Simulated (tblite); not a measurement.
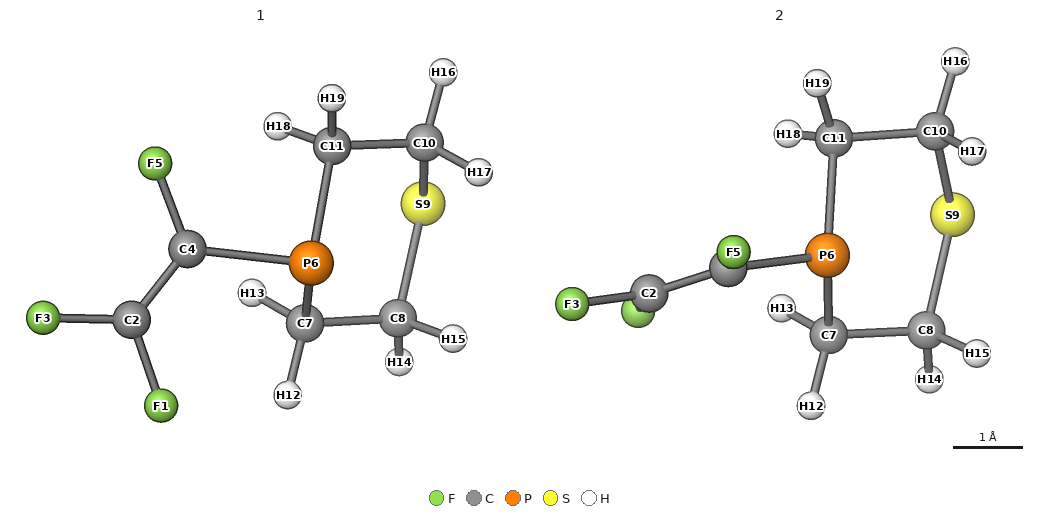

Two geometries of C₆H₈F₃PS, drawn at one scale. One is the start of a relaxation, the other its converged end. Style: ball-and-stick. Shown at a tilt.

The calculation used tblite 0.8.0, GFN2-xTB geometry optimisation, gas phase. 

**Which geometry has the lower energy?**

Structure 1 is the relaxed one. After 142 geometry steps the energy has fallen by 32.9 kcal/mol. The atom that moves furthest after the best rigid fit is F5 (2.29 Å). Largest moves by element: F 2.29 Å, H 0.70 Å, C 0.68 Å, S 0.33 Å, P 0.29 Å. Some distances before and after: P6–S9 3.117 → 3.484 Å, C2–F3 1.377 → 1.323 Å, F1–C2 1.377 → 1.330 Å, C10–H17 1.124 → 1.092 Å. Among the angles between lasting bonds that change: C4–P6–C7 114.1° → 98.3°, C8–S9–C10 114.3° → 98.9°, C4–P6–C11 111.7° → 96.7°. Among other motions, torsion angles change about C4–P6 by about 85°.

Cost: the GFN2-xTB geometry optimisation behind this (19 atoms in its input) needed 1.1 s (wall time) on one thread of Arm Neoverse V2, with a peak memory of 0.18 GiB. The host was shared, so the time is rough.
